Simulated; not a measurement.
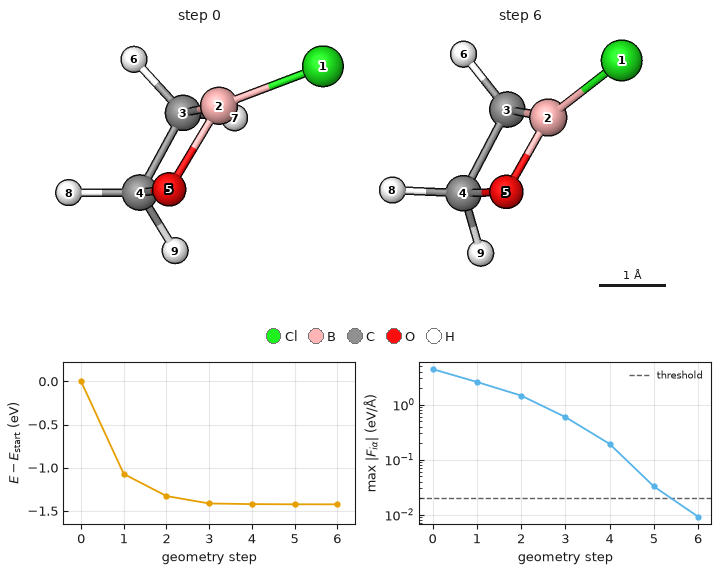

First and last geometry of a relaxation of C2H4BClO, with the history of the run. A ball-and-stick model, seen from a free direction.

The run was meant to prepare an end point of a later path (hydrogen shift) calculation, from a guessed geometry; whether the relaxed structure still is that end point isn't judged here.

Level of theory: UKS PBE0-D4/def2-SVP.

Input file:
```yaml
crystal:
  periodic: [false, false, false]
  atoms:
    - { symbol: Cl, position_ang: [-1.6769, 1.9448, 1.3071] }
    - { symbol: B, position_ang: [-0.6857, 1.024, 0.1196] }
    - { symbol: C, position_ang: [0.5759, 0.1182, 0.3682] }
    - { symbol: C, position_ang: [0.1504, -0.7949, -0.6429] }
    - { symbol: O, position_ang: [-1.0123, -0.0024, -0.94] }
    - { symbol: H, position_ang: [1.549, 0.6348, 0.0689] }
    - { symbol: H, position_ang: [0.6512, -0.3168, 1.4078] }
    - { symbol: H, position_ang: [0.7816, -0.8882, -1.5309] }
    - { symbol: H, position_ang: [-0.2448, -1.7658, -0.175] }
magnetization:
  spin_polarized: true
basis:
  gaussian: { orbitals: def2-SVP }
hamiltonian:
  xc: pbe0
  dispersion: d4
relax:
  f_tol: 0.02
  max_steps: 50
```

Run as
```bash
dft run input.yaml --threads 2 --pin off --max-ram 3072MiB --backend cpu --events-out ev --progress --plain --runs-dir out
```

Q: What do the curves and the structures tell?

A: It converged. The atom that moves furthest after the best rigid fit is Cl1 (0.45 Å). Largest moves by element: Cl 0.45 Å, B 0.27 Å, O 0.25 Å, H 0.24 Å, C 0.15 Å. Some distances before and after: B2–O5 1.511 → 1.357 Å, C3–C4 1.427 → 1.536 Å, Cl1–B2 1.800 → 1.747 Å, C4–H9 1.148 → 1.100 Å. Among the angles between lasting bonds that change: C3–B2–O5 83.9° → 96.6°, B2–C3–C4 91.0° → 79.2°, Cl1–B2–C3 129.2° → 138.0°. After 6 geometry steps the energy has fallen by 1.423 eV. The largest force component goes from 4.4 to 0.0093 eV/Å.

| step | E − E(0), eV | largest force component, eV/Å |
| --- | --- | --- |
| 0 | 0.0000 | 4.4221 |
| 1 | -1.0719 | 2.5885 |
| 2 | -1.3272 | 1.4638 |
| 3 | -1.4132 | 0.5970 |
| 4 | -1.4209 | 0.1942 |
| 5 | -1.4229 | 0.0328 |
| 6 | -1.4230 | 0.0093 |

Timing: the PBE0-D4/def2-SVP relaxation behind this (9 atoms in its input) took 28 s of wall time on 2 threads of Arm Neoverse V1, with a peak memory of 0.26 GiB. The host was shared, so the time is rough. The program was a development build.
